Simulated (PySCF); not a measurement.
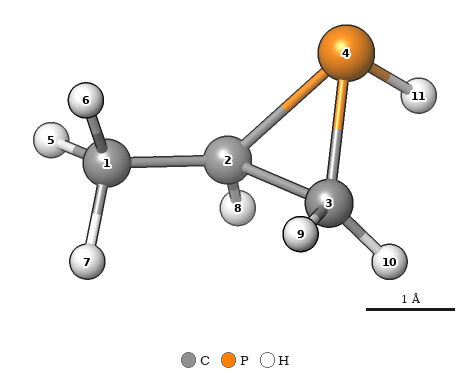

The structure (ball-and-stick view, seen at an oblique angle; atoms are numbered from 1 in the order of the input). Bond lengths as drawn: C–C 1.45 to 1.55 Å, C–H 1.02 to 1.20 Å, C–P 1.76 to 1.92 Å and H–P 1.37 Å.

## Excited-state calculation of C3H7P

System: C3H7P.
Method: TDDFT PBE0/def2-SVPD, vertical, gas phase, core orbitals frozen in the response (PySCF 2.14.0).

The geometry comes from this level: GFN2-xTB, normal-mode sample at 600 K. It belongs to a series of runs on one base structure; here: normal-mode sample 3 at 600 K.

### Input
```
{"job": {"kind": "uv", "xc": "PBE0", "basis": "def2-SVPD", "nstates": 5, "ntriplets": 2}, "charge": 0, "multiplicity": 1}
C      1.488387    -0.069847    -0.122036
C      0.146565     0.349948     0.231889
C     -1.081227    -0.588054     0.071001
P     -1.270401     0.815817    -0.974519
H      2.198712     0.758645     0.261462
H      1.641780    -0.292813    -1.294506
H      1.700877    -1.049830     0.510453
H      0.113387     0.667628     1.260601
H     -0.838839    -1.614122    -0.385312
H     -1.735166    -0.748619     0.840520
H     -2.010914     1.256408     0.090426
```

The first line tells a small driver script what to run in PySCF; the rest is the geometry in Å.

Hardware: 1 CPU thread, shared host.

Launch command:
```bash
OMP_NUM_THREADS=1 python <driver script> task.json out
```

### What the program printed
```
coarse grid: 9224 points
cycle   1  E = -459.2751614737  dE =  3.078e-01  |g| = 2.938e-01  |ddm| = 4.411e+00
cycle   2  E = -459.2540400969  dE =  2.112e-02  |g| = 4.026e-01  |ddm| = 9.872e-01
cycle   3  E = -459.2996064753  dE = -4.557e-02  |g| = 4.528e-02  |ddm| = 5.823e-01
cycle   4  E = -459.3001403790  dE = -5.339e-04  |g| = 2.135e-02  |ddm| = 1.131e-01
cycle   5  E = -459.3002578001  dE = -1.174e-04  |g| = 5.285e-03  |ddm| = 3.710e-02
cycle   6  E = -459.3002654127  dE = -7.613e-06  |g| = 1.451e-03  |ddm| = 1.183e-02
final grid: 83160 points
cycle   7  E = -459.3543324443  dE = -1.664e-05  |g| = 6.525e-03  |ddm| = 7.472e-02
cycle   8  E = -459.3543171452  dE =  1.530e-05  |g| = 9.726e-03  |ddm| = 2.282e-02
cycle   9  E = -459.3543441857  dE = -2.704e-05  |g| = 6.190e-04  |ddm| = 1.416e-02
cycle  10  E = -459.3543442891  dE = -1.034e-07  |g| = 2.200e-04  |ddm| = 1.508e-03
cycle  11  E = -459.3543443014  dE = -1.231e-08  |g| = 4.323e-05  |ddm| = 4.228e-04
cycle  12  E = -459.3543443018  dE = -4.522e-10  |g| = 1.926e-05  |ddm| = 1.204e-04
```

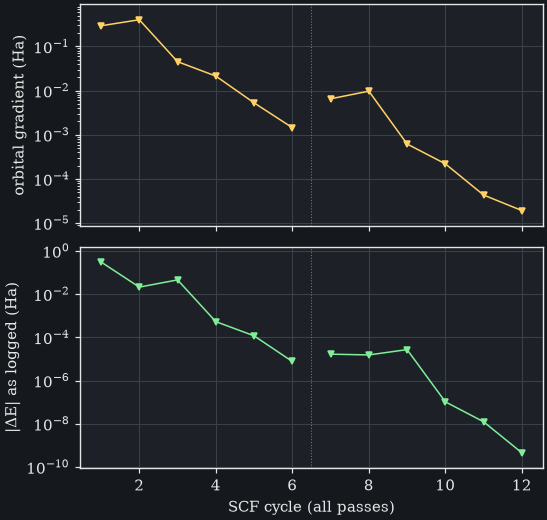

Convergence of the self-consistent field: orbital gradient and size of the energy change against the SCF cycle. The dotted line marks the change from a coarse to the final integration grid. The first 6 cycles use a coarse grid, the final grid takes over at cycle 7, and the field converges after 12 cycles in all.

```
converged SCF energy = -459.3543443018

Static polarisability (au): isotropic 63.089, principal 54.603 58.807 75.856

Singlet excitations
state   eV       nm        f      main configurations
  1   6.0201    206.0   0.00448   H->L+1 0.95
  2   6.2631    198.0   0.09937   H->L 0.87
  3   6.8877    180.0   0.01019   H-1->L 0.47, H-1->L+1 0.44
  4   7.2055    172.1   0.00197   H-2->L 0.85
  5   7.2627    170.7   0.00534   H->L+2 0.82

Triplet excitations (Tamm-Dancoff, eV): 4.7768 5.5122
```

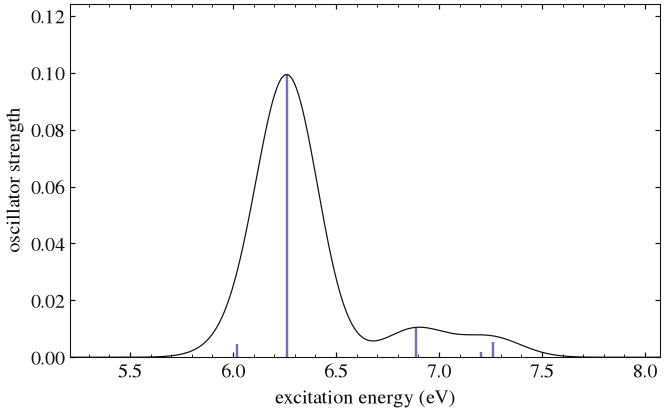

Computed excitations as sticks (degenerate states added up, dark ones marked on the axis), with a Gaussian envelope of 0.35 eV full width at half maximum, scaled to the tallest. Of the 5 states the lowest lies at 6.02 eV (f = 0.004); the strongest line is at 6.26 eV, or 198 nm (f = 0.099).

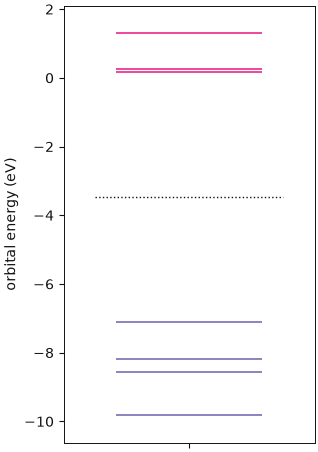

Orbital energies near the frontier; the dotted line parts filled from empty levels, and levels within 0.02 eV of each other stand side by side. Highest filled −7.11 eV, lowest empty 0.16 eV, 7.27 eV apart.

### Summary

```json
{"quantity": "outcome", "value": "converged"}
{"quantity": "total energy", "value": "−459.354344 hartree"}
{"quantity": "HOMO", "value": "−7.11 eV"}
{"quantity": "LUMO", "value": "0.16 eV"}
{"quantity": "dipole moment", "value": "1.23 D"}
{"quantity": "mean polarisability", "value": "63.09 a.u."}
{"quantity": "lowest singlet excitation", "value": "6.02 eV"}
{"quantity": "wall time", "value": "13 s"}
{"quantity": "peak memory", "value": "0.57 GiB"}
```

Hardware used: one thread of Arm Neoverse N1. The machine was shared with other jobs.
